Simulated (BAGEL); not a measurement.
# Si2H5 (SMILES [SiH2][SiH3]): levels of theory compared

We compute a comparison of 3 runs (UHF/STO-3G, UHF/6-31G*, UHF/def2-SVPD) of Si2H5. 

The results are computed with BAGEL 1.2.2.

## (1) Starting point

The species is Si2H5 (7 atoms), meant as a doublet with charge 0. As SMILES, `[SiH2][SiH3]`. The Si2–H7 distance was set to 1.933 Å, away from the relaxed value.

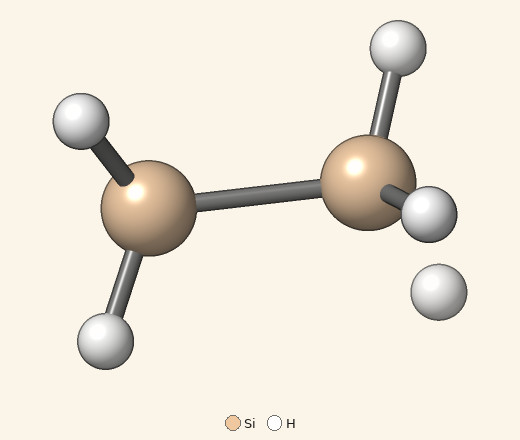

Viewed from a chosen angle; silicon light orange, hydrogen white.

## (2) A single-point energy at UHF/STO-3G (density fitting with qzvpp-jkfit) (run 1)

Contents of job.json:

```json
{ "bagel" : [

{
  "title" : "molecule",
  "basis" : "sto-3g",
  "df_basis" : "qzvpp-jkfit",
  "angstrom" : true,
  "geometry" : [
    { "atom" : "Si", "xyz" : [   -0.634702,   -1.396480,   -0.321361 ] },
    { "atom" : "Si", "xyz" : [   -0.067202,    0.853920,   -0.192261 ] },
    { "atom" : "H", "xyz" : [   -0.427702,   -2.159180,    0.940039 ] },
    { "atom" : "H", "xyz" : [   -1.998702,   -1.659880,   -0.855861 ] },
    { "atom" : "H", "xyz" : [   -0.215102,    1.467520,   -1.538261 ] },
    { "atom" : "H", "xyz" : [   -0.920902,    1.607820,    0.768339 ] },
    { "atom" : "H", "xyz" : [    1.774900,    1.006800,    0.372200 ] }
  ]
},
{
  "title" : "uhf",
  "nopen" : 1
},
{
  "title" : "print",
  "file" : "orbitals.molden",
  "orbitals" : true
}

]}
```

Started as:

```console
$ BAGEL_NUM_THREADS=1 BAGEL job.json > job.out
```

What it wrote:

```text
* using 1 threads per process

  ===============================================================
  ===============================================================

  *** Geometry ***

  { "atom" : "Si", "xyz" : [     -1.199413,     -2.638965,     -0.607284 ] },
  { "atom" : "Si", "xyz" : [     -0.126993,      1.613675,     -0.363321 ] },
  { "atom" : "H", "xyz" : [     -0.808240,     -4.080259,      1.776416 ] },
  { "atom" : "H", "xyz" : [     -3.776999,     -3.136719,     -1.617343 ] },
  { "atom" : "H", "xyz" : [     -0.406484,      2.773211,     -2.906892 ] },
  { "atom" : "H", "xyz" : [     -1.740253,      3.038339,      1.451950 ] },
  { "atom" : "H", "xyz" : [      3.354075,      1.902576,      0.703356 ] },

  Number of auxiliary basis functions:      346

  Since a DF basis is specified, we compute 2- and 3-index integrals:
    o Being stored without compression. Storage requirement is 0.001 GB

  Number of basis functions:       23
  Number of electrons      :       33

    * METHOD: MOLECULE                             0.06

  *** Open-shell HF ***

  === Nuclear Repulsion ===
    81.3445986031

      * DIIS with orbital gradients will be used.

  === UHF iteration (sto-3g) ===
      0       -573.94491536          0.01985155           0.01
      1       -573.97642161          0.00515047           0.01
      2       -573.97920555          0.00168143           0.01
      3       -573.97975298          0.00058638           0.01
      4       -573.97991737          0.00015053           0.01
      5       -573.97997391          0.00003327           0.01
      6       -573.97998474          0.00001587           0.01
      7       -573.97998865          0.00000911           0.01
      8       -573.97999143          0.00000172           0.01
      9       -573.97999221          0.00000134           0.01
     10       -573.97999313          0.00000124           0.01
     11       -573.97999553          0.00000117           0.01
     12       -573.98000066          0.00000116           0.01
     13       -573.98000067          0.00000083           0.01
     14       -573.98000399          0.00000178           0.01
     15       -573.98000358          0.00000084           0.01
     16       -573.98000385          0.00000086           0.01
     17       -573.98000396          0.00000026           0.01
     18       -573.98000420          0.00000030           0.01
     19       -573.98000418          0.00000013           0.01
     20       -573.98000420          0.00000011           0.01
     21       -573.98000420          0.00000004           0.01
     22       -573.98000421          0.00000002           0.01
     23       -573.98000421          0.00000001           0.01
    * SCF iteration converged.

    * S^2 (UHF) is 0.7578

    * Permanent dipole moment:
           (    0.083716,     0.133363,     0.174882) a.u.

    * METHOD: UHF                                  0.29

    * METHOD: PRINT                                0.00

  ===============================================================
```

It took 0.48 s on 1 thread of Arm Neoverse V2, shared host.

## (3) The energy at UHF/6-31G(d) (density fitting with qzvpp-jkfit, spherical functions) (run 2)

Contents of hf.json:

```json
{ "bagel": [

{
  "title": "molecule",
  "basis": "6-31gs.json",
  "df_basis": "qzvpp-jkfit",
  "angstrom": true,
  "geometry": [
    { "atom": "Si", "xyz": [   -0.634702,   -1.396480,   -0.321361 ] },
    { "atom": "Si", "xyz": [   -0.067202,    0.853920,   -0.192261 ] },
    { "atom": "H", "xyz": [   -0.427702,   -2.159180,    0.940039 ] },
    { "atom": "H", "xyz": [   -1.998702,   -1.659880,   -0.855861 ] },
    { "atom": "H", "xyz": [   -0.215102,    1.467520,   -1.538261 ] },
    { "atom": "H", "xyz": [   -0.920902,    1.607820,    0.768339 ] },
    { "atom": "H", "xyz": [    1.774900,    1.006800,    0.372200 ] }
  ]
},
{ "title": "uhf", "nopen": 1 },
{ "title": "print", "file": "orbitals.molden", "orbitals": true }

]}
```

The basis set 6-31G* is read from a file made from the Basis Set Exchange's data (not shown).

Started as:

```console
$ BAGEL_NUM_THREADS=1 BAGEL hf.json > hf.out
```

What it wrote:

```text
* using 1 threads per process

  ===============================================================
  ===============================================================

  *** Geometry ***

  { "atom" : "Si", "xyz" : [     -1.199413,     -2.638965,     -0.607284 ] },
  { "atom" : "Si", "xyz" : [     -0.126993,      1.613675,     -0.363321 ] },
  { "atom" : "H", "xyz" : [     -0.808240,     -4.080259,      1.776416 ] },
  { "atom" : "H", "xyz" : [     -3.776999,     -3.136719,     -1.617343 ] },
  { "atom" : "H", "xyz" : [     -0.406484,      2.773211,     -2.906892 ] },
  { "atom" : "H", "xyz" : [     -1.740253,      3.038339,      1.451950 ] },
  { "atom" : "H", "xyz" : [      3.354075,      1.902576,      0.703356 ] },

  Number of auxiliary basis functions:      346

  Since a DF basis is specified, we compute 2- and 3-index integrals:
    o Being stored without compression. Storage requirement is 0.006 GB

  Number of basis functions:       46
  Number of electrons      :       33

    * METHOD: MOLECULE                             0.08

  *** Open-shell HF ***

  === Nuclear Repulsion ===
    81.3445986031

      * DIIS with orbital gradients will be used.

  === UHF iteration (6-31gs.json) ===
      0       -580.59905260          0.02042401           0.02
      1       -580.64067044          0.00640434           0.02
      2       -580.64515969          0.00223882           0.02
      3       -580.64600014          0.00062144           0.02
      4       -580.64610631          0.00024653           0.02
      5       -580.64614046          0.00005035           0.02
      6       -580.64614395          0.00001919           0.02
      7       -580.64614480          0.00000740           0.02
      8       -580.64614505          0.00000265           0.02
      9       -580.64614518          0.00000083           0.02
     10       -580.64614525          0.00000049           0.02
     11       -580.64614530          0.00000038           0.02
     12       -580.64614537          0.00000023           0.02
     13       -580.64614541          0.00000011           0.02
     14       -580.64614542          0.00000007           0.02
     15       -580.64614542          0.00000004           0.02
     16       -580.64614542          0.00000001           0.02
    * SCF iteration converged.

    * S^2 (UHF) is 0.7576

    * Permanent dipole moment:
           (    0.315999,     0.061792,     0.120061) a.u.

    * METHOD: UHF                                  0.46

    * METHOD: PRINT                                0.00

  ===============================================================
```

Wall time 0.66 s (1 thread of Arm Neoverse V2, shared host).

## (4) The energy at UHF/def2-SVPD (density fitting with qzvpp-jkfit) (run 3)

Contents of input.json:

```json
{ "bagel": [

{
  "title": "molecule",
  "basis": "def2-svpd.json",
  "df_basis": "qzvpp-jkfit",
  "angstrom": "true",
  "geometry": [
    { "atom": "Si", "xyz": [   -0.634702,   -1.396480,   -0.321361 ] },
    { "atom": "Si", "xyz": [   -0.067202,    0.853920,   -0.192261 ] },
    { "atom": "H", "xyz": [   -0.427702,   -2.159180,    0.940039 ] },
    { "atom": "H", "xyz": [   -1.998702,   -1.659880,   -0.855861 ] },
    { "atom": "H", "xyz": [   -0.215102,    1.467520,   -1.538261 ] },
    { "atom": "H", "xyz": [   -0.920902,    1.607820,    0.768339 ] },
    { "atom": "H", "xyz": [    1.774900,    1.006800,    0.372200 ] }
  ]
},
{
  "title": "uhf",
  "charge": 0,
  "nopen": 1
},
{
  "title": "print",
  "file": "orbitals.molden",
  "orbitals": "true"
}

]}
```

The basis set def2-SVPD is read from a file made from the Basis Set Exchange's data (not shown).

Started as:

```console
$ BAGEL_NUM_THREADS=1 BAGEL input.json > input.out
```

What it wrote:

```text
* using 1 threads per process

  ===============================================================
  ===============================================================

  *** Geometry ***

  { "atom" : "Si", "xyz" : [     -1.199413,     -2.638965,     -0.607284 ] },
  { "atom" : "Si", "xyz" : [     -0.126993,      1.613675,     -0.363321 ] },
  { "atom" : "H", "xyz" : [     -0.808240,     -4.080259,      1.776416 ] },
  { "atom" : "H", "xyz" : [     -3.776999,     -3.136719,     -1.617343 ] },
  { "atom" : "H", "xyz" : [     -0.406484,      2.773211,     -2.906892 ] },
  { "atom" : "H", "xyz" : [     -1.740253,      3.038339,      1.451950 ] },
  { "atom" : "H", "xyz" : [      3.354075,      1.902576,      0.703356 ] },

  Number of auxiliary basis functions:      346

  Since a DF basis is specified, we compute 2- and 3-index integrals:
    o Being stored without compression. Storage requirement is 0.021 GB

  Number of basis functions:       88
  Number of electrons      :       33

    * METHOD: MOLECULE                             0.09

  *** Open-shell HF ***

  === Nuclear Repulsion ===
    81.3445986031

      * DIIS with orbital gradients will be used.

  === UHF iteration (def2-svpd.json) ===
      0       -580.44981728          0.01641951           0.05
      1       -580.50054360          0.00517004           0.05
      2       -580.50664175          0.00201809           0.05
      3       -580.50788355          0.00055071           0.05
      4       -580.50800568          0.00023496           0.05
      5       -580.50804383          0.00004883           0.05
      6       -580.50804718          0.00001771           0.05
      7       -580.50804800          0.00000730           0.05
      8       -580.50804826          0.00000325           0.05
      9       -580.50804844          0.00000084           0.05
     10       -580.50804850          0.00000041           0.05
     11       -580.50804855          0.00000028           0.05
     12       -580.50804860          0.00000019           0.05
     13       -580.50804863          0.00000013           0.05
     14       -580.50804865          0.00000005           0.05
     15       -580.50804865          0.00000003           0.05
     16       -580.50804865          0.00000001           0.05
     17       -580.50804865          0.00000001           0.05
    * SCF iteration converged.

    * S^2 (UHF) is 0.7587

    * Permanent dipole moment:
           (    0.315054,     0.053040,     0.074961) a.u.

    * METHOD: UHF                                  1.03

    * METHOD: PRINT                                0.01

  ===============================================================
```

Wall time 1.3 s (1 thread of Arm Neoverse V2, shared host).

## (5) All runs side by side

```tsv
run	level	energy (Eh)	dipole moment (D)	⟨S²⟩	wall time
1	UHF/STO-3G (density fitting with qzvpp-jkfit)	-573.980004	0.60	0.758	0.48 s
2	UHF/6-31G* (density fitting with qzvpp-jkfit, spherical functions)	-580.646145	0.87	0.758	0.66 s
3	UHF/def2-SVPD (density fitting with qzvpp-jkfit)	-580.508049	0.83	0.759	1.3 s
```

## (6) Results

| quantity | value |
| --- | --- |
| run 3: total energy | -580.50805 Eh |
| run 3: dipole moment | 0.83 D |
| run 3: ⟨S²⟩ | 0.759 |

What this shows: The dipole moment (its size) runs from 0.60 D (UHF/STO-3G) to 0.87 D (UHF/6-31G*). In run 1 the basis is minimal, so the values are rough. All runs together took 2.4 s, the longest 1.3 s.
